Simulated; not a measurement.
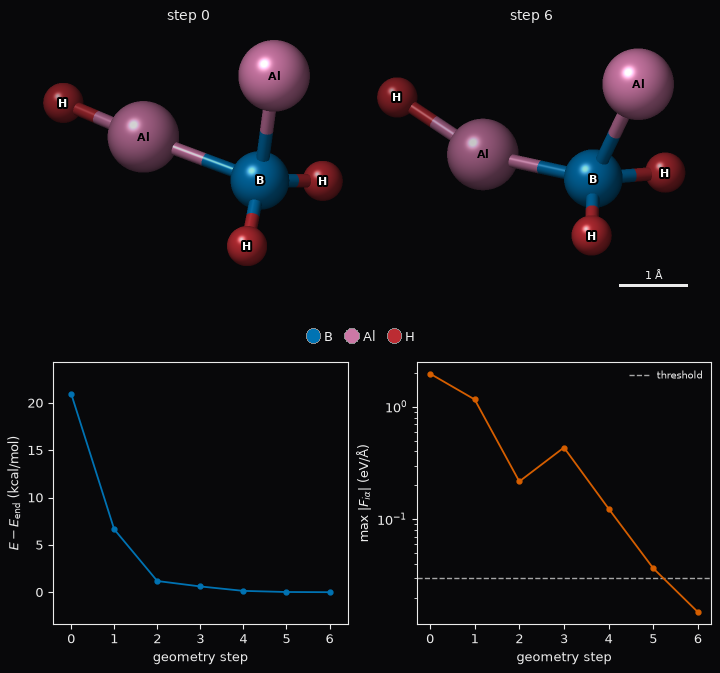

First and last geometry of a relaxation of Al$_{2}$BH$_{3}$, with the history of the run. The picture is a ball-and-stick view, seen at a tilt.

Computed with an electronic-structure code, RKS PBE-D4/def2-SVP. Settings: force threshold 0.03 eV/Å; at most 250 steps.

> What do the curves and the structures tell?

It converged. After 6 geometry steps the energy has fallen by 21.0 kcal/mol. Largest force component: 2 eV/Å at the start, 0.015 eV/Å at the end. The largest move after the best rigid fit is that of an Al atom, 0.49 Å. Largest moves by element: Al 0.49 Å, H 0.24 Å, B 0.15 Å. Some distances before and after: Al–B 1.970 → 2.112 Å, B–H 1.150 → 1.236 Å, B–H 1.212 → 1.236 Å, Al–H 1.594 → 1.611 Å. Among the angles between lasting bonds that change: Al–B–Al 92.0° → 119.6°, Al–B–H 108.5° → 88.5°, Al–B–H 105.3° → 90.3°. The run took 7.5 s on 2 threads of Arm Neoverse V1 (shared host).

```tsv
step	E − E(0), kcal/mol	largest force component, eV/Å
0	0.00	1.9620
1	-14.34	1.1576
2	-19.80	0.2166
3	-20.38	0.4336
4	-20.85	0.1243
5	-20.97	0.0367
6	-20.99	0.0150
```
